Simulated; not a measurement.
**CH6AlFO: molecular dynamics (part 3 of 4)**

CH6AlFO; RKS PBE0-D4/def2-SVP.

Geometry of the input (Å):
```
Al -0.4793  -0.0209  -0.1779
H  -0.4763  1.6868  -0.6358
C  0.3785  -0.4325  1.5023
F  -1.9439  -0.6734  -0.6028
H  0.0833  1.1672  -1.3929
O  0.5651  0.0883  -1.7041
H  1.3313  0.0928  1.6063
H  -0.2505  -0.1544  2.3524
H  0.5794  -1.5052  1.5863
H  0.2123  -0.2485  -2.5338
```

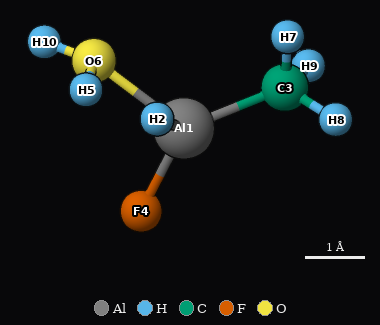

Figure 1. The geometry at step 39 of the log (ball-and-stick view, seen at a tilt; atoms are numbered from 1 in the order of the input).

Trajectory as extended XYZ, continued
```
10
Properties=species:S:1:pos:R:3:forces:R:3 step=26 time_fs=13.0 energy=-12481.43379 temperature=390.2
Al   -0.4825   -0.0627   -0.1256   -0.2331   1.0136   0.7358
H    -0.4876    1.6582   -0.5664   -0.1018  -0.7315   0.5954
C     0.3744   -0.4294    1.5193    2.1118   1.6240  -1.5866
F    -1.9155   -0.6284   -0.6570   -1.3787  -0.8953  -0.3536
H     0.0661    0.9177   -1.4235   -0.5846   3.8342  -1.3092
O     0.4993    0.0973   -1.7265    2.0879  -3.4709  -0.7235
H     1.3017    0.2601    1.3379   -1.1174  -1.1429   0.6016
H    -0.1254   -0.0422    2.3724   -0.7305   0.3998   1.1354
H     0.7115   -1.4294    1.6640    0.4435  -1.1450   0.3579
H     0.6572   -0.2373   -2.6284   -0.4970   0.5141   0.5468
10
Properties=species:S:1:pos:R:3:forces:R:3 step=27 time_fs=13.5 energy=-12481.45005 temperature=406.1
Al   -0.4818   -0.0632   -0.1233   -0.3014   1.0277   0.6106
H    -0.4736    1.6499   -0.5663   -0.1857  -0.6487   0.6277
C     0.3740   -0.4296    1.5179    2.2862   1.6624  -1.2462
F    -1.9175   -0.6283   -0.6599   -1.2596  -0.8480  -0.3032
H     0.0557    0.9164   -1.4396   -0.5958   3.7746  -1.2435
O     0.4981    0.0976   -1.7261    2.1900  -3.5971  -1.1331
H     1.3107    0.2672    1.3478   -1.2883  -1.2685   0.5358
H    -0.1149   -0.0342    2.3808   -0.6619   0.2977   0.9412
H     0.7214   -1.4290    1.6745    0.3752  -0.9834   0.3252
H     0.6675   -0.2325   -2.6358   -0.5587   0.5835   0.8857
10
Properties=species:S:1:pos:R:3:forces:R:3 step=28 time_fs=14.0 energy=-12481.51476 temperature=467.7
Al   -0.4812   -0.0636   -0.1210   -0.3521   1.0358   0.4222
H    -0.4600    1.6400   -0.5648   -0.2632  -0.5385   0.6378
C     0.3742   -0.4294    1.5162    2.3738   1.5877  -0.7633
F    -1.9196   -0.6283   -0.6629   -1.1373  -0.7948  -0.2476
H     0.0439    0.9241   -1.4587   -0.4641   3.3643  -1.1789
O     0.4971    0.0973   -1.7259    2.0876  -3.3329  -1.3298
H     1.3167    0.2713    1.3589   -1.3726  -1.3281   0.4543
H    -0.1060   -0.0255    2.3913   -0.5460   0.1479   0.6479
H     0.7322   -1.4310    1.6857    0.2621  -0.7212   0.2684
H     0.6764   -0.2263   -2.6410   -0.5882   0.5798   1.0890
10
Properties=species:S:1:pos:R:3:forces:R:3 step=30 time_fs=15.0 energy=-12481.70402 temperature=648.1
Al   -0.4799   -0.0642   -0.1162   -0.4317   1.0248  -0.0799
H    -0.4349    1.6166   -0.5571   -0.3979  -0.2469   0.5930
C     0.3759   -0.4282    1.5125    2.3531   1.1866   0.4205
F    -1.9244   -0.6287   -0.6689   -0.8863  -0.6770  -0.1253
H     0.0175    0.9620   -1.5051    0.1161   1.8042  -0.9277
O     0.4961    0.0954   -1.7262    1.3981  -1.9321  -1.2433
H     1.3188    0.2700    1.3841   -1.2971  -1.2605   0.2597
H    -0.0918   -0.0074    2.4163   -0.2748  -0.2141  -0.0672
H     0.7554   -1.4395    1.7100   -0.0457  -0.0544   0.0996
H     0.6900   -0.2098   -2.6436   -0.5338   0.3694   1.0707
10
Properties=species:S:1:pos:R:3:forces:R:3 step=31 time_fs=15.5 energy=-12481.77400 temperature=715.3
Al   -0.4794   -0.0644   -0.1138   -0.4761   1.0029  -0.3520
H    -0.4236    1.6039   -0.5511   -0.4537  -0.0745   0.5417
C     0.3775   -0.4272    1.5107    2.2522   0.8963   1.0181
F    -1.9269   -0.6290   -0.6719   -0.7591  -0.6166  -0.0616
H     0.0044    0.9885   -1.5319    0.4505   0.8979  -0.6954
O     0.4960    0.0939   -1.7266    0.9425  -1.0406  -1.0529
H     1.3151    0.2647    1.3978   -1.1365  -1.1330   0.1527
H    -0.0859    0.0011    2.4290   -0.1598  -0.3874  -0.4105
H     0.7670   -1.4443    1.7226   -0.2097   0.2716   0.0012
H     0.6949   -0.2001   -2.6409   -0.4504   0.1834   0.8588
10
Properties=species:S:1:pos:R:3:forces:R:3 step=32 time_fs=16.0 energy=-12481.80210 temperature=742.7
Al   -0.4789   -0.0645   -0.1114   -0.5305   0.9696  -0.6103
H    -0.4135    1.5909   -0.5437   -0.5006   0.1067   0.4770
C     0.3795   -0.4261    1.5091    2.0823   0.5617   1.5655
F    -1.9295   -0.6294   -0.6749   -0.6319  -0.5578   0.0017
H    -0.0077    1.0172   -1.5603    0.7511   0.0429  -0.4014
O     0.4959    0.0923   -1.7271    0.4904  -0.1626  -0.8020
H     1.3087    0.2567    1.4119   -0.8891  -0.9397   0.0426
H    -0.0803    0.0087    2.4407   -0.0739  -0.5367  -0.7072
H     0.7781   -1.4485    1.7352   -0.3627   0.5528  -0.0966
H     0.6987   -0.1900   -2.6362   -0.3351  -0.0369   0.5306
10
Properties=species:S:1:pos:R:3:forces:R:3 step=33 time_fs=16.5 energy=-12481.78326 temperature=725.4
Al   -0.4784   -0.0645   -0.1091   -0.5966   0.9264  -0.8387
H    -0.4046    1.5782   -0.5353   -0.5386   0.2889   0.4061
C     0.3820   -0.4248    1.5078    1.8335   0.1892   2.0357
F    -1.9322   -0.6298   -0.6779   -0.5055  -0.5022   0.0635
H    -0.0180    1.0460   -1.5897    0.9979  -0.7092  -0.0763
O     0.4960    0.0906   -1.7278    0.0745   0.6415  -0.5098
H     1.3001    0.2465    1.4261   -0.5518  -0.6791  -0.0673
H    -0.0749    0.0150    2.4507   -0.0214  -0.6542  -0.9421
H     0.7884   -1.4513    1.7476   -0.4954   0.7718  -0.1871
H     0.7016   -0.1800   -2.6302   -0.1966  -0.2730   0.1161
10
Properties=species:S:1:pos:R:3:forces:R:3 step=34 time_fs=17.0 energy=-12481.72270 temperature=668.2
Al   -0.4780   -0.0644   -0.1069   -0.6736   0.8766  -1.0257
H    -0.3969    1.5662   -0.5258   -0.5676   0.4630   0.3373
C     0.3848   -0.4235    1.5069    1.5008  -0.2139   2.4103
F    -1.9350   -0.6303   -0.6810   -0.3807  -0.4511   0.1226
H    -0.0259    1.0730   -1.6192    1.1889  -1.3418   0.2452
O     0.4961    0.0891   -1.7286   -0.2882   1.3423  -0.2076
H     1.2902    0.2346    1.4401   -0.1277  -0.3540  -0.1736
H    -0.0695    0.0198    2.4585   -0.0024  -0.7359  -1.1075
H     0.7975   -1.4523    1.7596   -0.6015   0.9189  -0.2652
H     0.7041   -0.1705   -2.6240   -0.0481  -0.5041  -0.3357
10
Properties=species:S:1:pos:R:3:forces:R:3 step=35 time_fs=17.5 energy=-12481.63362 temperature=583.7
Al   -0.4777   -0.0642   -0.1048   -0.7592   0.8249  -1.1653
H    -0.3906    1.5553   -0.5156   -0.5882   0.6198   0.2789
C     0.3879   -0.4222    1.5065    1.0927  -0.6334   2.6767
F    -1.9378   -0.6309   -0.6840   -0.2583  -0.4050   0.1784
H    -0.0310    1.0969   -1.6483    1.3317  -1.8592   0.5339
O     0.4961    0.0877   -1.7294   -0.5867   1.9273   0.0526
H     1.2800    0.2219    1.4537    0.3679   0.0234  -0.2719
H    -0.0642    0.0228    2.4636   -0.0153  -0.7803  -1.2008
H     0.8051   -1.4511    1.7709   -0.6771   0.9898  -0.3267
H     0.7065   -0.1623   -2.6185    0.0922  -0.7074  -0.7560
10
Properties=species:S:1:pos:R:3:forces:R:3 step=36 time_fs=18.0 energy=-12481.53487 temperature=489.9
Al   -0.4774   -0.0639   -0.1027   -0.8502   0.7769  -1.2555
H    -0.3857    1.5459   -0.5047   -0.6006   0.7502   0.2371
C     0.3912   -0.4210    1.5066    0.6384  -1.0427   2.8265
F    -1.9407   -0.6316   -0.6869   -0.1390  -0.3642   0.2304
H    -0.0328    1.1164   -1.6760    1.4368  -2.2744   0.7704
O     0.4960    0.0866   -1.7302   -0.8111   2.3925   0.2054
H     1.2707    0.2092    1.4667    0.8996   0.4268  -0.3575
H    -0.0588    0.0239    2.4658   -0.0578  -0.7868  -1.2214
H     0.8111   -1.4476    1.7814   -0.7196   0.9835  -0.3685
H     0.7091   -0.1558   -2.6149    0.2036  -0.8618  -1.0669
10
Properties=species:S:1:pos:R:3:forces:R:3 step=37 time_fs=18.5 energy=-12481.44802 temperature=407.5
Al   -0.4772   -0.0636   -0.1008   -0.9438   0.7379  -1.2975
H    -0.3822    1.5383   -0.4932   -0.6053   0.8467   0.2147
C     0.3947   -0.4201    1.5074    0.1918  -1.4001   2.8543
F    -1.9436   -0.6322   -0.6899   -0.0235  -0.3290   0.2781
H    -0.0313    1.1304   -1.7019    1.5130  -2.6011   0.9449
O     0.4959    0.0859   -1.7309   -0.9531   2.7390   0.1925
H     1.2635    0.1976    1.4788    1.4086   0.8138  -0.4268
H    -0.0537    0.0231    2.4652   -0.1275  -0.7553  -1.1702
H     0.8154   -1.4416    1.7911   -0.7276   0.9002  -0.3883
H     0.7122   -0.1514   -2.6137    0.2674  -0.9521  -1.2016
10
Properties=species:S:1:pos:R:3:forces:R:3 step=38 time_fs=19.0 energy=-12481.39342 temperature=355.9
Al   -0.4771   -0.0632   -0.0990   -1.0374   0.7126  -1.2950
H    -0.3802    1.5327   -0.4812   -0.6027   0.9036   0.2119
C     0.3982   -0.4194    1.5086   -0.1736  -1.6526   2.7585
F    -1.9465   -0.6330   -0.6928    0.0878  -0.2991   0.3214
H    -0.0261    1.1381   -1.7256    1.5661  -2.8493   1.0550
O     0.4955    0.0856   -1.7316   -1.0099   2.9721  -0.0122
H     1.2597    0.1878    1.4899    1.8183   1.1300  -0.4782
H    -0.0488    0.0206    2.4617   -0.2223  -0.6858  -1.0485
H     0.8180   -1.4336    1.7998   -0.6999   0.7416  -0.3842
H     0.7160   -0.1492   -2.6155    0.2735  -0.9731  -1.1285
10
Properties=species:S:1:pos:R:3:forces:R:3 step=39 time_fs=19.5 energy=-12481.38569 temperature=349.1
Al   -0.4771   -0.0628   -0.0973   -1.1290   0.7045  -1.2530
H    -0.3797    1.5292   -0.4686   -0.5932   0.9177   0.2263
C     0.4017   -0.4191    1.5105   -0.3826  -1.7498   2.5427
F    -1.9493   -0.6337   -0.6957    0.1946  -0.2742   0.3600
H    -0.0172    1.1391   -1.7467    1.5973  -3.0210   1.1026
O     0.4951    0.0858   -1.7324   -0.9859   3.0989  -0.3886
H     1.2603    0.1808    1.4998    2.0520   1.3228  -0.5125
H    -0.0444    0.0163    2.4557   -0.3401  -0.5789  -0.8590
H     0.8188   -1.4237    1.8077   -0.6363   0.5107  -0.3552
H     0.7204   -0.1494   -2.6200    0.2233  -0.9307  -0.8634
10
Properties=species:S:1:pos:R:3:forces:R:3 step=41 time_fs=20.5 energy=-12481.52112 temperature=479.5
Al   -0.4773   -0.0617   -0.0943   -1.3014   0.7424  -1.0748
H    -0.3827    1.5289   -0.4419   -0.5552   0.8208   0.2886
C     0.4084   -0.4195    1.5156   -0.1752  -1.3949   1.7983
F    -1.9550   -0.6353   -0.7013    0.3941  -0.2377   0.4236
H     0.0122    1.1191   -1.7811    1.5631  -3.0707   1.0264
O     0.4937    0.0875   -1.7341   -0.7301   3.0208  -1.3903
H     1.2762    0.1764    1.5160    1.8334   1.2362  -0.5396
H    -0.0385    0.0041    2.4382   -0.6310  -0.2629  -0.3048
H     0.8163   -1.4010    1.8209   -0.4094  -0.1353  -0.2254
H     0.7305   -0.1561   -2.6342    0.0117  -0.7187  -0.0020
10
Properties=species:S:1:pos:R:3:forces:R:3 step=42 time_fs=21.0 energy=-12481.64356 temperature=596.9
Al   -0.4776   -0.0611   -0.0929   -1.3802   0.7840  -0.9529
H    -0.3863    1.5317   -0.4275   -0.5275   0.7193   0.3240
C     0.4117   -0.4201    1.5188    0.2042  -0.9905   1.3142
F    -1.9578   -0.6362   -0.7041    0.4868  -0.2247   0.4491
H     0.0325    1.0981   -1.7946    1.4562  -2.8559   0.9102
O     0.4928    0.0891   -1.7352   -0.4993   2.7512  -1.8534
H     1.2910    0.1787    1.5222    1.4200   0.9876  -0.5355
H    -0.0376   -0.0032    2.4279   -0.7908  -0.0680   0.0290
H     0.8134   -1.3897    1.8266   -0.2582  -0.5170  -0.1321
H     0.7358   -0.1622   -2.6418   -0.1111  -0.5859   0.4474
10
Properties=species:S:1:pos:R:3:forces:R:3 step=43 time_fs=21.5 energy=-12481.77466 temperature=722.4
Al   -0.4781   -0.0604   -0.0916   -1.4526   0.8348  -0.8208
H    -0.3911    1.5363   -0.4123   -0.4946   0.5933   0.3526
C     0.4151   -0.4210    1.5222    0.6808  -0.5140   0.8041
F    -1.9605   -0.6371   -0.7068    0.5750  -0.2141   0.4713
H     0.0564    1.0702   -1.8058    1.2365  -2.3580   0.7450
O     0.4919    0.0910   -1.7366   -0.1725   2.2177  -2.1983
H     1.3092    0.1835    1.5271    0.8922   0.6632  -0.5193
H    -0.0386   -0.0106    2.4177   -0.9444   0.1335   0.3643
H     0.8098   -1.3797    1.8320   -0.0979  -0.8996  -0.0309
H     0.7408   -0.1698   -2.6484   -0.2225  -0.4568   0.8320
10
Properties=species:S:1:pos:R:3:forces:R:3 step=44 time_fs=22.0 energy=-12481.88455 temperature=826.8
Al   -0.4786   -0.0596   -0.0904   -1.5167   0.8893  -0.6889
H    -0.3971    1.5423   -0.3963   -0.4570   0.4536   0.3676
C     0.4185   -0.4219    1.5258    1.1771  -0.0362   0.3195
F    -1.9631   -0.6380   -0.7094    0.6586  -0.2046   0.4911
H     0.0832    1.0366   -1.8154    0.8439  -1.4253   0.5286
O     0.4909    0.0933   -1.7383    0.2966   1.2733  -2.3750
H     1.3295    0.1898    1.5307    0.3280   0.3153  -0.4904
H    -0.0419   -0.0178    2.4084   -1.0736   0.3218   0.6628
H     0.8061   -1.3718    1.8374    0.0537  -1.2428   0.0657
H     0.7453   -0.1784   -2.6530   -0.3107  -0.3444   1.1190
10
Properties=species:S:1:pos:R:3:forces:R:3 step=45 time_fs=22.5 energy=-12481.93642 temperature=875.1
Al   -0.4793   -0.0587   -0.0892   -1.5705   0.9431  -0.5681
H    -0.4042    1.5493   -0.3794   -0.4156   0.3107   0.3645
C     0.4222   -0.4229    1.5295    1.6287   0.3813  -0.0821
F    -1.9657   -0.6389   -0.7119    0.7377  -0.1950   0.5097
H     0.1121    0.9996   -1.8236    0.2173   0.1185   0.2531
O     0.4899    0.0958   -1.7404    0.9598  -0.2568  -2.3456
H     1.3506    0.1969    1.5332   -0.2096  -0.0153  -0.4487
H    -0.0478   -0.0241    2.4007   -1.1566   0.4746   0.8825
H     0.8024   -1.3669    1.8429    0.1768  -1.5017   0.1428
H     0.7490   -0.1878   -2.6550   -0.3680  -0.2594   1.2918
10
Properties=species:S:1:pos:R:3:forces:R:3 step=46 time_fs=23.0 energy=-12481.89627 temperature=836.3
Al   -0.4801   -0.0578   -0.0881   -1.6114   0.9933  -0.4683
H    -0.4124    1.5572   -0.3616   -0.3723   0.1745   0.3430
C     0.4263   -0.4237    1.5331    1.9913   0.6942  -0.3494
F    -1.9681   -0.6399   -0.7144    0.8121  -0.1844   0.5279
H     0.1414    0.9629   -1.8312   -0.6530   2.3606  -0.0894
O     0.4892    0.0983   -1.7429    1.8215  -2.4596  -2.0859
H     1.3713    0.2039    1.5346   -0.6800  -0.3029  -0.3957
H    -0.0564   -0.0294    2.3951   -1.1723   0.5719   0.9882
H     0.7992   -1.3655    1.8487    0.2540  -1.6365   0.1869
H     0.7519   -0.1979   -2.6538   -0.3899  -0.2113   1.3427
10
Properties=species:S:1:pos:R:3:forces:R:3 step=47 time_fs=23.5 energy=-12481.76702 temperature=716.6
Al   -0.4811   -0.0567   -0.0870   -1.6372   1.0382  -0.3963
H    -0.4214    1.5654   -0.3430   -0.3294   0.0522   0.3069
C     0.4307   -0.4245    1.5367    2.2394   0.8782  -0.4522
F    -1.9705   -0.6409   -0.7169    0.8811  -0.1718   0.5466
H     0.1693    0.9318   -1.8391   -1.6274   5.0403  -0.4802
O     0.4886    0.1004   -1.7457    2.7403  -5.0736  -1.6092
H     1.3903    0.2102    1.5351   -1.0627  -0.5351  -0.3338
H    -0.0678   -0.0332    2.3918   -1.1059   0.6024   0.9615
H     0.7966   -1.3681    1.8550    0.2756  -1.6230   0.1888
H     0.7538   -0.2085   -2.6494   -0.3736  -0.2079   1.2680
10
Properties=species:S:1:pos:R:3:forces:R:3 step=48 time_fs=24.0 energy=-12481.63211 temperature=595.4
Al   -0.4822   -0.0556   -0.0860   -1.6459   1.0758  -0.3542
H    -0.4311    1.5738   -0.3237   -0.2892  -0.0517   0.2626
C     0.4356   -0.4250    1.5402    2.3616   0.9288  -0.3912
F    -1.9727   -0.6419   -0.7192    0.9443  -0.1567   0.5659
H     0.1932    0.9128   -1.8481   -2.3551   7.2883  -0.8280
O     0.4886    0.1017   -1.7487    3.3662  -7.2283  -1.0094
H     1.4068    0.2153    1.5348   -1.3511  -0.7085  -0.2658
H    -0.0819   -0.0357    2.3909   -0.9540   0.5660   0.8075
H     0.7947   -1.3746    1.8617    0.2423  -1.4601   0.1470
H     0.7549   -0.2196   -2.6420   -0.3191  -0.2536   1.0657
10
Properties=species:S:1:pos:R:3:forces:R:3 step=49 time_fs=24.5 energy=-12481.62398 temperature=590.9
Al   -0.4835   -0.0543   -0.0850   -1.6366   1.1032  -0.3394
H    -0.4416    1.5820   -0.3037   -0.2532  -0.1354   0.2149
C     0.4410   -0.4254    1.5436    2.3566   0.8578  -0.1976
F    -1.9749   -0.6429   -0.7215    1.0009  -0.1389   0.5861
H     0.2115    0.9111   -1.8591   -2.4511   7.9287  -0.9752
O     0.4890    0.1019   -1.7519    3.3187  -7.7475  -0.4563
H     1.4201    0.2186    1.5338   -1.5454  -0.8237  -0.1943
H    -0.0982   -0.0367    2.3919   -0.7263   0.4742   0.5536
H     0.7933   -1.3845    1.8688    0.1651  -1.1705   0.0681
H     0.7551   -0.2313   -2.6320   -0.2289  -0.3478   0.7400
10
Properties=species:S:1:pos:R:3:forces:R:3 step=50 time_fs=25.0 energy=-12481.78231 temperature=737.2
Al   -0.4849   -0.0530   -0.0840   -1.6098   1.1183  -0.3464
H    -0.4527    1.5900   -0.2832   -0.2208  -0.1998   0.1657
C     0.4468   -0.4256    1.5469    2.2294   0.6873   0.0775
F    -1.9769   -0.6440   -0.7238    1.0504  -0.1189   0.6071
H     0.2240    0.9285   -1.8725   -1.8785   6.5304  -0.8272
O     0.4899    0.1010   -1.7551    2.5695  -6.2054  -0.0711
H     1.4296    0.2200    1.5324   -1.6477  -0.8826  -0.1215
H    -0.1164   -0.0367    2.3942   -0.4435   0.3457   0.2408
H     0.7923   -1.3973    1.8761    0.0614  -0.7940  -0.0358
H     0.7549   -0.2438   -2.6203   -0.1105  -0.4810   0.3110
10
Properties=species:S:1:pos:R:3:forces:R:3 step=52 time_fs=26.0 energy=-12482.12747 temperature=1062.9
Al   -0.4882   -0.0501   -0.0822   -1.5127   1.1099  -0.3952
H    -0.4765    1.6043   -0.2410   -0.1604  -0.2811   0.0592
C     0.4598   -0.4256    1.5538    1.6420   0.1447   0.6558
F    -1.9805   -0.6461   -0.7280    1.1294  -0.0758   0.6490
H     0.2376    1.0038   -1.9042   -0.2127   1.1478  -0.0426
O     0.4927    0.0967   -1.7616    0.5172  -0.5333   0.3603
H     1.4369    0.2164    1.5288   -1.5783  -0.8323   0.0197
H    -0.1551   -0.0344    2.3997    0.1829   0.0590  -0.3965
H     0.7905   -1.4276    1.8901   -0.1535   0.0398  -0.2615
H     0.7538   -0.2727   -2.5957    0.1461  -0.7789  -0.6482
10
Properties=species:S:1:pos:R:3:forces:R:3 step=53 time_fs=26.5 energy=-12482.13690 temperature=1076.1
Al   -0.4900   -0.0484   -0.0813   -1.4497   1.0882  -0.4195
H    -0.4890    1.6105   -0.2197   -0.1298  -0.3048   0.0022
C     0.4669   -0.4256    1.5574    1.1976  -0.1898   0.8778
F    -1.9820   -0.6472   -0.7300    1.1599  -0.0550   0.6684
H     0.2427    1.0489   -1.9208    0.3347  -1.0381   0.3140
O     0.4943    0.0943   -1.7648   -0.1895   1.7449   0.5078
H     1.4348    0.2115    1.5270   -1.4017  -0.7194   0.0841
H    -0.1741   -0.0329    2.4015    0.4793  -0.0681  -0.6596
H     0.7892   -1.4431    1.8963   -0.2378   0.4214  -0.3595
H     0.7537   -0.2898   -2.5852    0.2370  -0.8792  -1.0157
```

Run time: a run of the calculation behind this (10 atoms in its input) took 76 s of wall time on 4 threads of Intel Xeon Platinum 8488C. Command: `dft run in.yaml --threads 4 --pin off --events-out ev --progress --plain --max-ram 9574MiB`. The host was shared, and the program was a development build.
